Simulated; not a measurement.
## Run report: C$_{2}$H$_{2}$FSi, nudged elastic band

C$_{2}$H$_{2}$FSi, multiplicity 2, computed with UKS PBE0/cc-pVDZ.

It belongs to a series of runs on one base structure; here: band between the two ends. Figures and captions count atoms from 1; the log counts them from 0 in places.

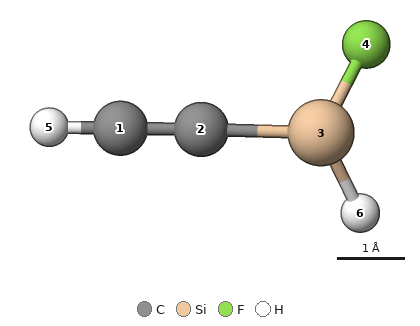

Fig. 1: The starting structure (ball-and-stick view, seen on its broad side; atoms are numbered from 1 in the order of the input).

**Summary**

| quantity | value |
| --- | --- |
| outcome | converged |
| highest image above the start | 0.532 eV |
| highest image above the end | 0.532 eV |
| hardware | 1 thread of Arm Neoverse V1, 24 GiB of memory available, shared host |
| wall time | 3.3 min |
| peak memory | 0.17 GiB |

**Remarks**

Whether the highest image is a saddle point, and of what order, was not checked.

**Input file**
```yaml
crystal:
  periodic: [false, false, false]
  atoms:
    - { symbol: C, position_ang: [0.122283, -0.68526, -1.623708] }
    - { symbol: C, position_ang: [0.112646, -0.215137, -0.496716] }
    - { symbol: Si, position_ang: [0.348667, 0.47612, 1.171438] }
    - { symbol: F, position_ang: [-0.490522, -0.426097, 2.268996] }
    - { symbol: H, position_ang: [0.105102, -1.097617, -2.61597] }
    - { symbol: H, position_ang: [-0.156077, 1.883891, 1.249759] }
magnetization:
  spin_polarized: true
  initial_magnetization: 1
basis:
  gaussian: { orbitals: cc-pVDZ }
hamiltonian:
  xc: pbe0
neb:
  order_check: false
  images: 5
  f_tol: 0.03
  max_iterations: 60
  final_atoms:
    - { symbol: C, position_ang: [0.13065873, -0.68589212, -1.62307232] }
    - { symbol: C, position_ang: [-0.02266111, -0.20272807, -0.5121006] }
    - { symbol: Si, position_ang: [-0.48896374, 0.56336858, 1.07302926] }
    - { symbol: F, position_ang: [-0.1275508, -0.46307943, 2.31357119] }
    - { symbol: H, position_ang: [0.28901055, -1.11546754, -2.59530737] }
    - { symbol: H, position_ang: [0.26160536, 1.83969858, 1.29767884] }
  initial_path:
    images:
      - { positions_ang: [[0.122283, -0.68526, -1.623708], [0.112646, -0.215137, -0.496716], [0.348667, 0.47612, 1.171438], [-0.490522, -0.426097, 2.268996], [0.105102, -1.097617, -2.61597], [-0.156077, 1.883891, 1.249759]] }
      - { positions_ang: [[0.13422045, -0.69638938, -1.61741211], [0.09112442, -0.21383931, -0.50423578], [0.20615904, 0.48881628, 1.17609797], [-0.43042903, -0.46689866, 2.27534944], [0.12482744, -1.0968771, -2.61794878], [-0.08380331, 1.92108817, 1.24194826]] }
      - { positions_ang: [[0.1461579, -0.70751877, -1.61111623], [0.06960283, -0.21254162, -0.51175556], [0.06365108, 0.50151257, 1.18075794], [-0.37033606, -0.50770032, 2.28170288], [0.14455288, -1.0961372, -2.61992755], [-0.01152963, 1.95828534, 1.23413752]] }
      - { positions_ang: [[0.15809535, -0.71864815, -1.60482034], [0.04808125, -0.21124392, -0.51927534], [-0.07885688, 0.51420885, 1.18541791], [-0.31024309, -0.54850198, 2.28805632], [0.16427832, -1.0953973, -2.62190633], [0.06074406, 1.99548251, 1.22632678]] }
      - { positions_ang: [[0.14894981, -0.70772948, -1.61090433], [0.02450046, -0.20840531, -0.51688376], [-0.21555917, 0.53059543, 1.14795503], [-0.24934566, -0.5200278, 2.29656128], [0.20585573, -1.10208738, -2.61304001], [0.12769782, 1.94355453, 1.2501108]] }
      - { positions_ang: [[0.13980427, -0.6968108, -1.61698833], [0.00091968, -0.20556669, -0.51449218], [-0.35226145, 0.54698201, 1.11049214], [-0.18844823, -0.49155362, 2.30506624], [0.24743314, -1.10877746, -2.60417369], [0.19465159, 1.89162655, 1.27389482]] }
      - { positions_ang: [[0.13065873, -0.68589212, -1.62307232], [-0.02266111, -0.20272807, -0.5121006], [-0.48896374, 0.56336858, 1.07302926], [-0.1275508, -0.46307943, 2.31357119], [0.28901055, -1.11546754, -2.59530737], [0.26160536, 1.83969858, 1.29767884]] }
```

Command:
```bash
dft run input.yaml --threads 1 --pin off --max-ram 2048MiB --backend cpu --events-out ev --progress --plain --runs-dir out
```

**Log**
```
Engine: dft, aarch64-unknown-linux-gnu
Functional definition: PBE0
  parameter a = 0.25
  parameter kappa = 0.804
  parameter beta = 0.06672455060314922
  exchange = (1 - a)*pbe_x(kappa = kappa, mu = beta*pi^2/3) + a*exact_x
  correlation = pbe_c(beta = beta)
744 factors; integrals over basis functions are off by at most 3.8e-4 eV
mean field evaluation 1: about -12685.4667 eV, gradient 3.2e1 eV
mean field evaluation 2: about -12677.9448 eV, gradient 4.7e1 eV
mean field evaluation 4: about -12690.4066 eV, gradient 7.1e0 eV
mean field evaluation 8: about -12690.7035 eV, gradient 1.5e-1 eV
mean field evaluation 16: about -12690.7037 eV, gradient 4.0e-4 eV
mean field -12690.70369424 eV, -466.3747586953 hartree, gradient 4.5e-5 eV, S^2 0.755116; 0 other end points of the search recorded, 0 dependent functions left out
the calculation of the forces begins
reference -12690.70371805 eV, -466.3747595705 hartree; 19, 18 occupied and 51, 52 virtual orbitals, 744 factors
744 factors; integrals over basis functions are off by at most 3.3e-4 eV
mean field evaluation 32: about -12690.7037 eV, gradient 8.4e-3 eV
mean field -12690.70369130 eV, -466.3747585875 hartree, gradient 4.5e-5 eV, S^2 0.755116; 0 other end points of the search recorded, 0 dependent functions left out
[... from here on the field's lines of each further geometry are left out, up to the last ...]
NEB iter   1: max|band force component| = 5.272e0 eV/Å  barrier→ = 0.9852 eV  barrier← = 0.9851 eV  Δτ_max = 0.0730 Å  (241 SCF iters)
NEB iter   2: max|band force component| = 3.058e0 eV/Å  barrier→ = 0.6846 eV  barrier← = 0.6846 eV  Δτ_max = 0.0974 Å  (199 SCF iters)
NEB iter   3: max|band force component| = 3.610e-1 eV/Å  barrier→ = 0.5433 eV  barrier← = 0.5433 eV  CI = image 3  Δτ_max = 0.0279 Å  (194 SCF iters)
NEB iter   4: max|band force component| = 1.703e-1 eV/Å  barrier→ = 0.5348 eV  barrier← = 0.5348 eV  CI = image 3  Δτ_max = 0.0104 Å  (190 SCF iters)
NEB iter   5: max|band force component| = 1.030e-1 eV/Å  barrier→ = 0.5336 eV  barrier← = 0.5336 eV  CI = image 3  Δτ_max = 0.0112 Å  (174 SCF iters)
NEB iter   6: max|band force component| = 6.189e-2 eV/Å  barrier→ = 0.5332 eV  barrier← = 0.5332 eV  CI = image 3  Δτ_max = 0.0035 Å  (162 SCF iters)
NEB iter   7: max|band force component| = 5.930e-2 eV/Å  barrier→ = 0.5330 eV  barrier← = 0.5330 eV  CI = image 3  Δτ_max = 0.0158 Å  (152 SCF iters)
NEB iter   8: max|band force component| = 5.162e-2 eV/Å  barrier→ = 0.5325 eV  barrier← = 0.5325 eV  CI = image 3  Δτ_max = 0.0040 Å  (167 SCF iters)
NEB iter   9: max|band force component| = 3.977e-2 eV/Å  barrier→ = 0.5324 eV  barrier← = 0.5324 eV  CI = image 3  Δτ_max = 0.0023 Å  (150 SCF iters)
NEB iter  10: max|band force component| = 3.487e-2 eV/Å  barrier→ = 0.5323 eV  barrier← = 0.5323 eV  CI = image 3  Δτ_max = 0.0017 Å  (142 SCF iters)
the calculation of the forces begins
reference -12690.67046630 eV, -466.3735375910 hartree; 19, 18 occupied and 51, 52 virtual orbitals, 744 factors
744 factors; integrals over basis functions are off by at most 4.6e-4 eV
mean field -12690.17147456 eV, -466.3551999831 hartree, gradient 4.7e-5 eV, S^2 0.767181; 1 other end points of the search recorded, 0 dependent functions left out
the calculation of the forces begins
reference -12690.17149915 eV, -466.3552008865 hartree; 19, 18 occupied and 51, 52 virtual orbitals, 744 factors
NEB iter  11: max|band force component| = 2.917e-2 eV/Å  barrier→ = 0.5322 eV  barrier← = 0.5322 eV  CI = image 3  Δτ_max = 0.0000 Å  (313 SCF iters)
```

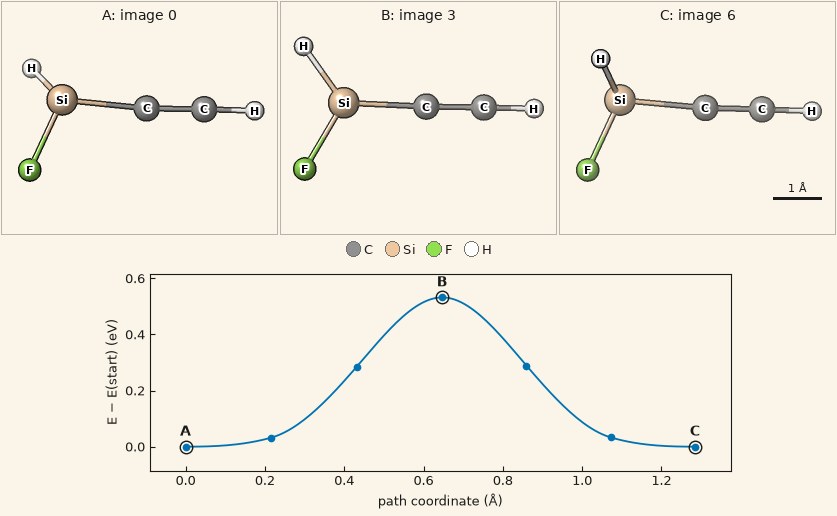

Fig. 2: Images of the last band (counted from 0; ball-and-stick, seen on its broad side) above the energy along the path; the line is a cubic interpolation that uses the forces. The highest image is number 3, 0.532 eV above the start and 0.532 eV above the end (the climbing image); start and end have the same energy. The path is 1.28 Å long. The band converged in 11 iterations.

```
Total energy: -12690.17149915 eV, -466.3552008865 hartree
Atom 0 at     0.130151    -0.713212    -1.662189 Å, force    -0.028972     0.002692    -0.006429 eV/Å
Atom 1 at     0.037401    -0.223568    -0.540302 Å, force     0.030210    -0.004086     0.007887 eV/Å
Atom 2 at    -0.062547     0.521295     1.054757 Å, force     0.003246     0.002498    -0.008572 eV/Å
Atom 3 at    -0.302526    -0.452775     2.356083 Å, force    -0.006027    -0.004694     0.007946 eV/Å
Atom 4 at     0.195227    -1.143704    -2.643764 Å, force     0.006408    -0.000696    -0.001284 eV/Å
Atom 5 at     0.044392     1.947864     1.389213 Å, force    -0.004867     0.004286     0.000452 eV/Å
Dipole moment:     0.051343     0.185290    -0.293872 e Å
this run last wrote the band of iteration 11 to [file]
```

**The last band as extended XYZ (Å, eV, eV/Å)**
```
6
Properties=species:S:1:pos:R:3:forces:R:3 image=0 energy=-12690.70369
C     0.1223   -0.6853   -1.6237    0.0000   0.0011   0.0012
C     0.1126   -0.2151   -0.4967   -0.0001  -0.0035  -0.0057
Si    0.3487    0.4761    1.1714    0.0010   0.0021   0.0028
F    -0.4905   -0.4261    2.2690   -0.0008  -0.0012   0.0015
H     0.1051   -1.0976   -2.6160   -0.0001   0.0004   0.0005
H    -0.1561    1.8839    1.2498    0.0000   0.0011  -0.0003
6
Properties=species:S:1:pos:R:3:forces:R:3 image=1 energy=-12690.67154
C     0.1089   -0.6969   -1.6441   -0.0420   0.0326   0.0335
C    -0.0109   -0.1997   -0.5328    0.0011   0.0306   0.0342
Si    0.2850    0.4796    1.1288    0.3837  -0.0431   0.0922
F    -0.4385   -0.4281    2.3009   -0.1301   0.0322  -0.0850
H     0.1949   -1.1331   -2.6237   -0.0415   0.0218   0.0350
H    -0.0973    1.9141    1.3247   -0.1711  -0.0741  -0.1099
6
Properties=species:S:1:pos:R:3:forces:R:3 image=2 energy=-12690.41877
C     0.1242   -0.7101   -1.6593   -0.0882   0.0249   0.0168
C    -0.0123   -0.2146   -0.5472   -0.4047   0.0738  -0.0503
Si    0.1183    0.5008    1.0862    1.4508  -0.1605   0.2442
F    -0.3719   -0.4438    2.3411   -0.4384   0.0605  -0.1018
H     0.2071   -1.1434   -2.6395    0.0314   0.0050   0.0281
H    -0.0233    1.9471    1.3725   -0.5510  -0.0037  -0.1370
6
Properties=species:S:1:pos:R:3:forces:R:3 image=3 energy=-12690.17147
C     0.1302   -0.7132   -1.6622   -0.0290   0.0027  -0.0064
C     0.0374   -0.2236   -0.5403    0.0302  -0.0041   0.0079
Si   -0.0625    0.5213    1.0548    0.0032   0.0025  -0.0086
F    -0.3025   -0.4528    2.3561   -0.0060  -0.0047   0.0079
H     0.1952   -1.1437   -2.6438    0.0064  -0.0007  -0.0013
H     0.0444    1.9479    1.3892   -0.0049   0.0043   0.0005
6
Properties=species:S:1:pos:R:3:forces:R:3 image=4 energy=-12690.41448
C     0.1324   -0.7110   -1.6588    0.0444   0.0117   0.0319
C     0.0929   -0.2252   -0.5350    0.4580  -0.0153   0.0441
Si   -0.2432    0.5378    1.0456   -1.4796   0.1373  -0.0782
F    -0.2411   -0.4574    2.3560    0.4500  -0.0292  -0.0046
H     0.1868   -1.1416   -2.6421   -0.0259   0.0096   0.0197
H     0.1143    1.9333    1.3881    0.5530  -0.1141  -0.0129
6
Properties=species:S:1:pos:R:3:forces:R:3 image=5 energy=-12690.67044
C     0.1433   -0.7007   -1.6409    0.0318   0.0239   0.0447
C     0.1002   -0.2116   -0.5204    0.0199   0.0322   0.0360
Si   -0.4150    0.5523    1.0479   -0.4248   0.0365   0.0041
F    -0.1757   -0.4557    2.3319    0.1565   0.0069  -0.0584
H     0.1984   -1.1341   -2.6240    0.0346   0.0156   0.0461
H     0.1909    1.8856    1.3593    0.1820  -0.1151  -0.0725
6
Properties=species:S:1:pos:R:3:forces:R:3 image=6 energy=-12690.70369
C     0.1307   -0.6859   -1.6231   -0.0034  -0.0002   0.0022
C    -0.0227   -0.2027   -0.5121    0.0007  -0.0002  -0.0014
Si   -0.4890    0.5634    1.0730    0.0009   0.0003   0.0020
F    -0.1276   -0.4631    2.3136   -0.0003  -0.0005  -0.0022
H     0.2890   -1.1155   -2.5953    0.0022  -0.0001  -0.0003
H     0.2616    1.8397    1.2977   -0.0002   0.0006  -0.0004
```
